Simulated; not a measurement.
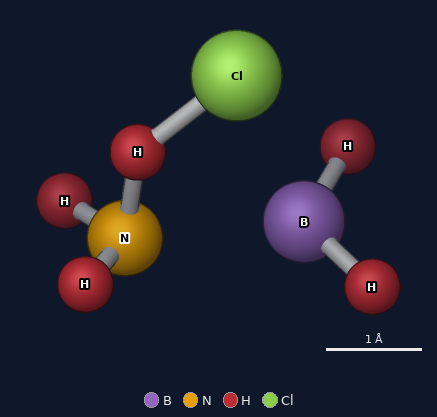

Figure 1. The starting structure (ball-and-stick view, seen at a tilt). Bond lengths as drawn: B–H 1.19 Å, Cl–H 1.40 Å and H–N 1.06 to 1.15 Å.

# Run report: BNH₅Cl, geometry relaxation

System: BNH₅Cl.
Method: RKS PBE0/def2-mTZVP.

The input holds or restrains some coordinates. It belongs to a series of runs on one base structure; here: pulled along the bonds that form and break, towards end B.

Input file:
```yaml
crystal:
  periodic: [false, false, false]
  atoms:
    - { symbol: B, position_ang: [0.0, 0.0, 0.0] }
    - { symbol: "N", position_ang: [0.0, 0.0, 1.9] }
    - { symbol: H, position_ang: [-0.877, -0.2713, 2.43] }
    - { symbol: H, position_ang: [0.877, 0.2713, 2.43] }
    - { symbol: H, position_ang: [1.0305, 0.0, -0.595] }
    - { symbol: H, position_ang: [-1.0305, 0.0, -0.595] }
    - { symbol: Cl, position_ang: [-0.2702, 2.0319, 0.6811] }
    - { symbol: H, position_ang: [-0.1503, 1.1304, 1.745] }
basis:
  gaussian: { orbitals: def2-mTZVP }
hamiltonian:
  xc: pbe0
relax:
  f_tol: 0.15
  max_steps: 25
  restrain:
    - { distance: [0, 6], at: 1.86, k: 30.0 }
    - { distance: [7, 1], at: 1.06, k: 30.0 }
    - { distance: [0, 1], at: 2.75, k: 30.0 }
    - { distance: [7, 6], at: 2.57, k: 30.0 }
output:
  orbitals: {}
```

Launch command:
```bash
dft run input.yaml --threads 1 --pin off --max-ram 2048MiB --backend cpu --events-out ev --progress --plain --runs-dir out
```

The program's output:
```
The last accepted step is kept in [file] (removed where the run ends without a failure and the disk answers)
Engine: dft, aarch64-unknown-linux-gnu
Functional definition: PBE0
  parameter a = 0.25
  parameter kappa = 0.804
  parameter beta = 0.06672455060314922
  exchange = (1 - a)*pbe_x(kappa = kappa, mu = beta*pi^2/3) + a*exact_x
  correlation = pbe_c(beta = beta)
748 factors; integrals over basis functions are off by at most 5.5e-4 eV
mean field evaluation 1: about -14757.5079 eV, gradient 5.0e1 eV
mean field evaluation 2: about -14751.4288 eV, gradient 7.0e1 eV
mean field evaluation 4: about -14762.2601 eV, gradient 2.0e0 eV
mean field evaluation 8: about -14762.3125 eV, gradient 1.1e-1 eV
mean field evaluation 16: about -14762.3126 eV, gradient 8.9e-6 eV
mean field -14762.31257779 eV, -542.5049809791 hartree, gradient 8.9e-6 eV, S^2 0.000000; 0 other end points of the search recorded, 0 dependent functions left out
the calculation of the forces begins
reference -14762.31260592 eV, -542.5049820127 hartree; 17, 17 occupied and 58, 58 virtual orbitals, 748 factors
relax step   1: F+E_penalty+E_count = -14762.31257779 eV  Δ(F+E_penalty+E_count) = +0.000e0 eV  max|allowed force component| = 4.695e0 eV/Å  E_restraint = 32.85762445 eV  max|allowed force component, restraints' pulls added| = 3.417e1 eV/Å  Δτ_max = 0.0000 Å  (26 SCF iters, accepted)
  distance B 0 - Cl 6 = 2.1600 Å
  distance H 7 - N 1 = 1.1508 Å
  distance B 0 - N 1 = 1.9000 Å
  distance H 7 - Cl 6 = 1.3996 Å
these checks for a lower state are left out or cut short: starts, cluster_reference, orbital_swaps, neighbouring_geometries, increment
748 factors; integrals over basis functions are off by at most 5.8e-4 eV
mean field -14763.18554721 eV, -542.5370620133 hartree, gradient 1.2e-5 eV, S^2 0.000000; 0 other end points of the search recorded, 0 dependent functions left out
[... from here on the field's lines of each further geometry are left out, up to the last ...]
relax step   2: F+E_penalty+E_count = -14763.18554721 eV  Δ(F+E_penalty+E_count) = -8.730e-1 eV  max|allowed force component| = 3.084e0 eV/Å  E_restraint = 16.81267085 eV  max|allowed force component, restraints' pulls added| = 2.360e1 eV/Å  Δτ_max = 0.1948 Å  (34 SCF iters, accepted)
relax step   3: F+E_penalty+E_count = -14763.37682694 eV  Δ(F+E_penalty+E_count) = -1.913e-1 eV  max|allowed force component| = 3.667e0 eV/Å  E_restraint = 5.91808420 eV  max|allowed force component, restraints' pulls added| = 1.384e1 eV/Å  Δτ_max = 0.1949 Å  (29 SCF iters, accepted)
relax step   4: F+E_penalty+E_count = -14763.80375245 eV  Δ(F+E_penalty+E_count) = -4.269e-1 eV  max|allowed force component| = 2.985e0 eV/Å  E_restraint = 0.93740571 eV  max|allowed force component, restraints' pulls added| = 5.517e0 eV/Å  Δτ_max = 0.1949 Å  (28 SCF iters, accepted)
relax step   5: F+E_penalty+E_count = -14764.54924833 eV  Δ(F+E_penalty+E_count) = -7.455e-1 eV  max|allowed force component| = 2.636e0 eV/Å  E_restraint = 0.03807762 eV  max|allowed force component, restraints' pulls added| = 2.348e0 eV/Å  Δτ_max = 0.1944 Å  (28 SCF iters, accepted)
relax step   6: F+E_penalty+E_count = -14764.71827474 eV  Δ(F+E_penalty+E_count) = -1.690e-1 eV  max|allowed force component| = 2.250e0 eV/Å  E_restraint = 0.03031046 eV  max|allowed force component, restraints' pulls added| = 1.908e0 eV/Å  Δτ_max = 0.2000 Å  (27 SCF iters, accepted)
relax step   7: F+E_penalty+E_count = -14764.81977209 eV  Δ(F+E_penalty+E_count) = -1.015e-1 eV  max|allowed force component| = 1.482e0 eV/Å  E_restraint = 0.03162558 eV  max|allowed force component, restraints' pulls added| = 1.132e0 eV/Å  Δτ_max = 0.1144 Å  (28 SCF iters, accepted)
relax step   8: F+E_penalty+E_count = -14764.78522711 eV  Δ(F+E_penalty+E_count) = +3.454e-2 eV  max|allowed force component| = 1.104e0 eV/Å  E_restraint = 0.03026208 eV  max|allowed force component, restraints' pulls added| = 3.780e-1 eV/Å  Δτ_max = 0.2000 Å  (27 SCF iters, rejected (line search))
the calculation of the forces begins
reference -14764.85795186 eV, -542.5985217508 hartree; 17, 17 occupied and 58, 58 virtual orbitals, 748 factors
relax step   9: F+E_penalty+E_count = -14764.85792207 eV  Δ(F+E_penalty+E_count) = -3.815e-2 eV  max|allowed force component| = 8.948e-1 eV/Å  E_restraint = 0.03381091 eV  max|allowed force component, restraints' pulls added| = 4.608e-2 eV/Å  Δτ_max = 0.0904 Å  (28 SCF iters, accepted)
```

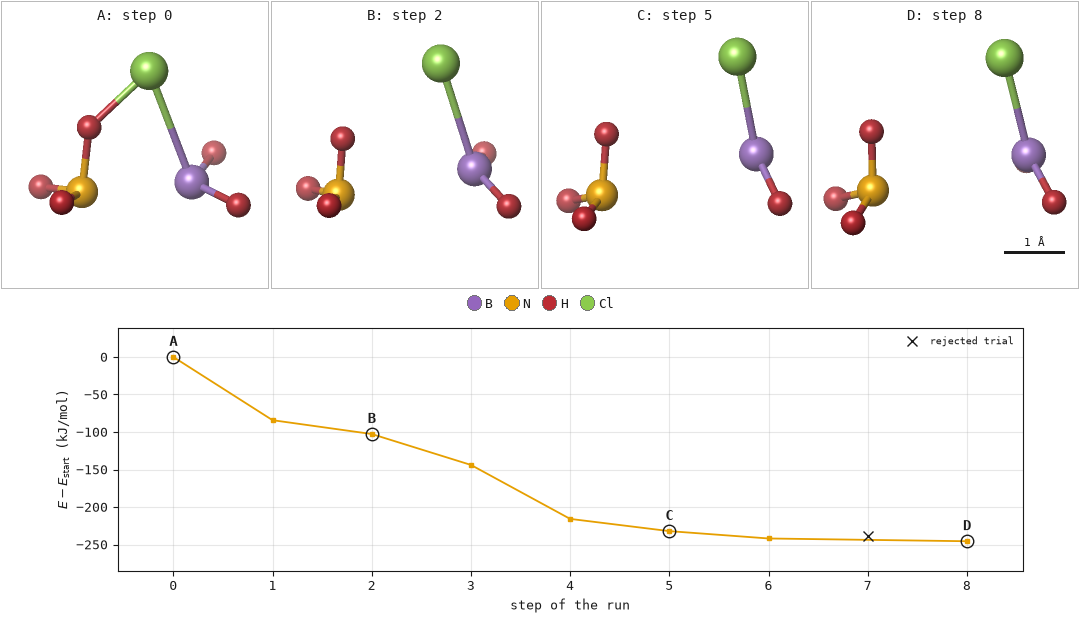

Figure 2. Frames of the restrained relaxation (ball-and-stick view, seen at a tilt) above the curves, on which the letters mark them (the first geometry is step 0 here and step 1 in the log).

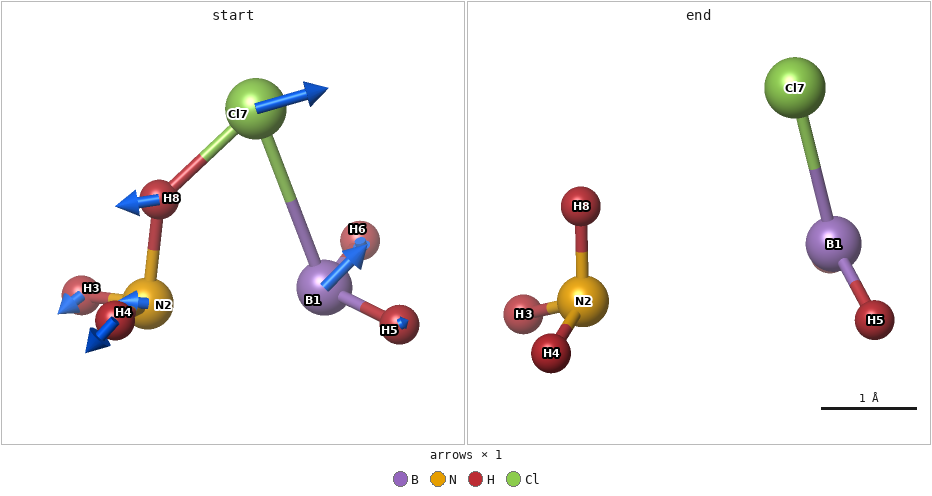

Figure 3. Before (left) and after (right) the restrained relaxation, at one scale (ball-and-stick view, seen at a tilt). The blue arrows give the displacements, at true length. Over 8 geometry steps the energy falls by 245.6 kJ/mol. The largest force component goes from 4.7 to 0.89 eV/Å. The line search rejected the trial step at point 7 (counted from 0) and went back. The atom that moves furthest after the best rigid fit is Cl7 (0.80 Å). Largest moves by element: Cl 0.80 Å, B 0.65 Å, H 0.49 Å, N 0.33 Å. Among the contacts that change: Cl7–H8 1.400 → 2.578 Å, B1–Cl7 2.160 → 1.827 Å, N2–H8 1.151 → 1.034 Å, N2–H3 1.060 → 1.013 Å. Bonds break: Cl7–H8 (1.40 → 2.58 Å). Among the angles that change: H6–B1–Cl7 92.8° → 116.5°, H4–N2–H8 85.6° → 108.3°, H3–N2–H4 120.0° → 108.5°. (Atoms are counted from 1 in the order of the input.)

```
  distance B 0 - Cl 6 = 1.8267 Å
  distance H 7 - N 1 = 1.0340 Å
  distance B 0 - N 1 = 2.7297 Å
  distance H 7 - Cl 6 = 2.5776 Å
748 factors; integrals over basis functions are off by at most 1.0e-3 eV
mean field -14764.85792207 eV, -542.5985206558 hartree, gradient 1.1e-5 eV, S^2 0.000000; 1 other end points of the search recorded, 0 dependent functions left out
the calculation of the forces begins
reference -14764.85795186 eV, -542.5985217508 hartree; 17, 17 occupied and 58, 58 virtual orbitals, 748 factors
Total energy: -14764.85795186 eV, -542.5985217508 hartree
Atom 0 at    -0.054729     0.450024    -0.474188 Å, force    -0.080413     0.894812     0.788209 eV/Å
Atom 1 at    -0.006024     0.047818     2.225291 Å, force    -0.161043     0.833934    -0.599863 eV/Å
Atom 2 at    -0.761411    -0.422322     2.709937 Å, force    -0.001927     0.007594     0.019394 eV/Å
Atom 3 at     0.852233    -0.105944     2.741461 Å, force     0.002755    -0.005486     0.003297 eV/Å
Atom 4 at     1.040061     0.059973    -0.695063 Å, force     0.036680    -0.012635    -0.004265 eV/Å
Atom 5 at    -1.056538    -0.156242    -0.641452 Å, force    -0.035495    -0.030995    -0.011506 eV/Å
Atom 6 at    -0.232096     2.225976    -0.085034 Å, force     0.087510    -0.821196    -0.425105 eV/Å
Atom 7 at    -0.201996     1.063016     2.215149 Å, force     0.151933    -0.866028     0.229838 eV/Å
Dipole moment:     0.009349    -0.227892     0.487456 e Å
```

Trajectory as extended XYZ (Å, eV, eV/Å), 9 frames, from step=1 to step=9:
```
8
Properties=species:S:1:pos:R:3:forces:R:3 step=1 energy=-14762.31258
B     0.0000    0.0000    0.0000   -0.1768   2.4944   2.4087
N     0.0000    0.0000    1.9000    0.0193  -0.8479   0.1063
H    -0.8770   -0.2713    2.4300    2.0613  -0.2257  -0.5117
H     0.8770    0.2713    2.4300   -1.1664  -2.0799  -0.4015
H     1.0305    0.0000   -0.5950    0.1887  -0.5143   0.6007
H    -1.0305    0.0000   -0.5950   -0.1706  -1.1021   0.5569
Cl   -0.2702    2.0319    0.6811   -0.2172   4.6954  -4.6447
H    -0.1503    1.1304    1.7450   -0.5383  -2.4199   1.8852
8
Properties=species:S:1:pos:R:3:forces:R:3 step=2 energy=-14763.18555
B    -0.0082    0.0974   -0.1041   -0.1300   2.9675   2.3139
N     0.0041   -0.0232    2.0281   -0.0236   2.3706  -3.0843
H    -0.8746   -0.2812    2.4506    0.6564  -0.7811   1.0974
H     0.8826    0.2530    2.4509    0.2533  -2.0202   1.2392
H     1.0413   -0.0046   -0.5990    0.5740  -0.5137   0.2781
H    -1.0447   -0.0113   -0.6013   -0.7629  -1.1541   0.0876
Cl   -0.2748    2.1000    0.4987    0.2994   0.5908  -1.9753
H    -0.1464    1.0322    1.8722   -0.8666  -1.4598   0.0435
8
Properties=species:S:1:pos:R:3:forces:R:3 step=3 energy=-14763.37683
B    -0.0180    0.2178   -0.2241   -0.0281   3.1691   1.8927
N     0.0076   -0.0263    2.1319    0.1860   1.2259  -3.6668
H    -0.8745   -0.2964    2.4770   -0.1713  -1.4621   1.8786
H     0.8975    0.2276    2.4803    1.3063  -2.1125   2.0428
H     1.0527   -0.0115   -0.5992    0.6072  -0.4585   0.0934
H    -1.0615   -0.0277   -0.6056   -1.0218  -1.2057  -0.1913
Cl   -0.2707    2.1369    0.3074    0.4769  -0.8395  -1.0772
H    -0.1535    0.9419    2.0286   -1.3552   1.6833  -0.9721
8
Properties=species:S:1:pos:R:3:forces:R:3 step=4 energy=-14763.80375
B    -0.0272    0.3517   -0.3498   -0.2008   1.9788   1.2453
N     0.0120   -0.0404    2.2084   -0.0997   2.6876  -2.9851
H    -0.8782   -0.3501    2.5272    0.4201  -1.5359   1.6596
H     0.9358    0.1676    2.5335    0.4949  -2.1878   1.6628
H     1.0647   -0.0195   -0.5964    0.0305  -0.0977   0.0323
H    -1.0847   -0.0586   -0.6091   -0.2624  -0.7699  -0.1332
Cl   -0.2557    2.1675    0.1154    0.4621  -0.9145  -0.6581
H    -0.1871    0.9441    2.1668   -0.8448   0.8395  -0.8235
8
Properties=species:S:1:pos:R:3:forces:R:3 step=5 energy=-14764.54925
B    -0.0433    0.4344   -0.4631   -0.2735   0.7749   1.2591
N     0.0004    0.0402    2.2388   -1.6980   2.6365  -1.3083
H    -0.8239   -0.4705    2.5947    1.6663  -0.1675   0.4122
H     0.9468    0.0296    2.5820   -0.2173  -1.1773   0.7987
H     1.0481   -0.0076   -0.6108   -0.0719   0.0567  -0.1613
H    -1.0843   -0.1181   -0.6236    0.1825  -0.0843  -0.1582
Cl   -0.2009    2.1968   -0.0271    0.1796  -0.5913  -0.6029
H    -0.2634    1.0574    2.3051    0.2324  -1.4476  -0.2393
8
Properties=species:S:1:pos:R:3:forces:R:3 step=6 energy=-14764.71827
B    -0.0542    0.4659   -0.4339   -0.1148   0.8775   0.6571
N     0.0225   -0.0197    2.2480   -1.0332   2.2496  -1.6013
H    -0.7918   -0.4787    2.6589    0.9251  -0.0823   0.3931
H     0.9053    0.0029    2.7352   -0.2494  -0.6430   0.5701
H     1.0295    0.0338   -0.6246    0.0202  -0.0142  -0.0492
H    -1.0874   -0.0913   -0.5739    0.0093  -0.1543  -0.0343
Cl   -0.2007    2.2593   -0.1314    0.1474  -0.8142  -0.2510
H    -0.2437    0.9902    2.1178    0.2956  -1.4191   0.3155
8
Properties=species:S:1:pos:R:3:forces:R:3 step=7 energy=-14764.81977
B    -0.0612    0.4630   -0.4637   -0.0248   0.9398   0.7158
N     0.0242    0.0196    2.2340   -0.0898   1.4389  -0.5953
H    -0.7515   -0.4819    2.6567    0.1813   0.1064   0.0651
H     0.8612   -0.0609    2.8193   -0.4936   0.0038  -0.2440
H     1.0240    0.0490   -0.6790    0.0363  -0.0446  -0.0526
H    -1.0832   -0.1184   -0.5812   -0.0341  -0.0932  -0.0332
Cl   -0.2032    2.2552   -0.1413    0.0813  -0.8687  -0.2986
H    -0.2308    1.0368    2.1513    0.3434  -1.4824   0.4427
8
Properties=species:S:1:pos:R:3:forces:R:3 step=8 energy=-14764.78523 accepted=F
B    -0.0138    0.4748   -0.4617   -0.4253   0.4537   0.4081
N    -0.0607    0.0579    2.2377    0.0241   0.7368  -0.5560
H    -0.8179   -0.3568    2.7707    0.0505   0.0037  -0.0610
H     0.8169   -0.1729    2.6873   -0.0035   0.0043   0.0868
H     1.0285    0.0872   -0.8752    0.2699   0.3208   0.2666
H    -0.9483   -0.2546   -0.5620   -0.1727   0.3604   0.1387
Cl   -0.2526    2.2436   -0.0501    0.1915  -1.1038  -0.4841
H    -0.1726    1.0830    2.2495    0.0655  -0.7760   0.2009
8
Properties=species:S:1:pos:R:3:forces:R:3 step=9 energy=-14764.85792
B    -0.0547    0.4500   -0.4742   -0.0804   0.8948   0.7882
N    -0.0060    0.0478    2.2253   -0.1610   0.8339  -0.5999
H    -0.7614   -0.4223    2.7099   -0.0019   0.0076   0.0194
H     0.8522   -0.1059    2.7415    0.0028  -0.0055   0.0033
H     1.0401    0.0600   -0.6951    0.0367  -0.0126  -0.0043
H    -1.0565   -0.1562   -0.6415   -0.0355  -0.0310  -0.0115
Cl   -0.2321    2.2260   -0.0850    0.0875  -0.8212  -0.4251
H    -0.2020    1.0630    2.2151    0.1519  -0.8660   0.2298
```

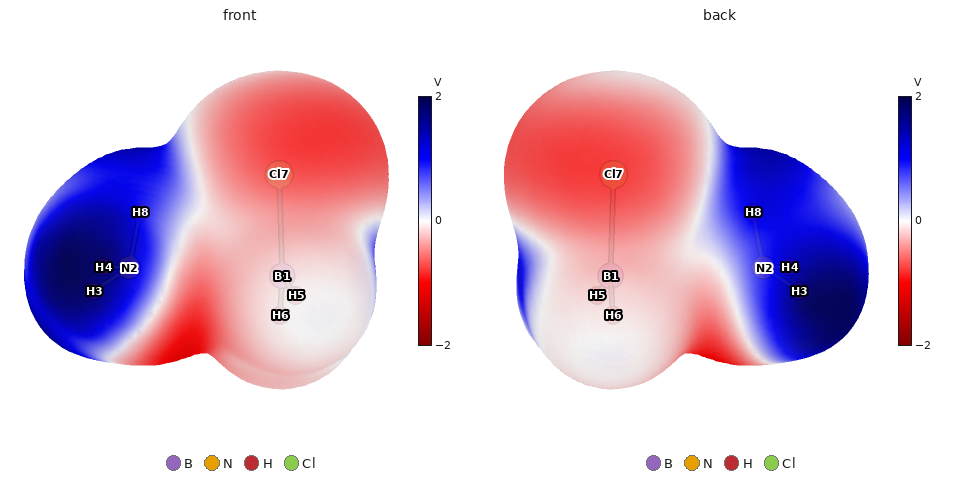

Figure 4. The molecular electrostatic potential painted on the density surface at 0.002 e/bohr³, seen at a tilt and from behind; red is negative and blue positive.

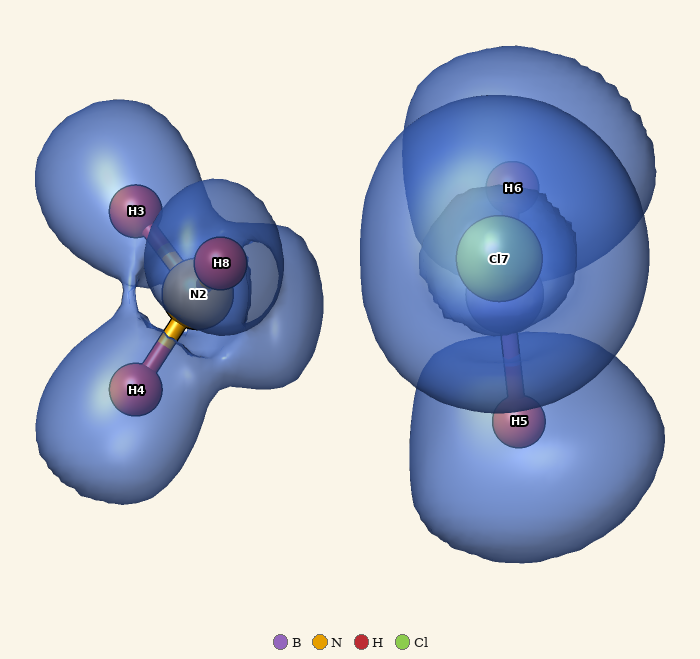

Figure 5. Isosurface of the ELF at 0.75 (blue), seen from the side. Only the valence region is drawn (cores and ρ < 0.01 e/Å³ removed). Along the contacts the grid gives the following. B1···N2 (2.73 Å): the ELF is only about 0.20 between them. B–Cl (1.83 Å): the ELF peaks at about 0.90 between the atoms, which marks a shared but strongly polarised pair.

Key numbers:

```csv
quantity,value
outcome,converged under the restraints of the input
total energy,−14764.8580 eV
mean-field energy,−14764.8580 eV
"largest force (length of the vector) at the end, held atoms and coordinates included",1.195 eV/Å
hardware,"1 thread of Arm Neoverse V1, 24 GiB of memory available, shared host"
wall time,25 s
peak memory,0.15 GiB
```
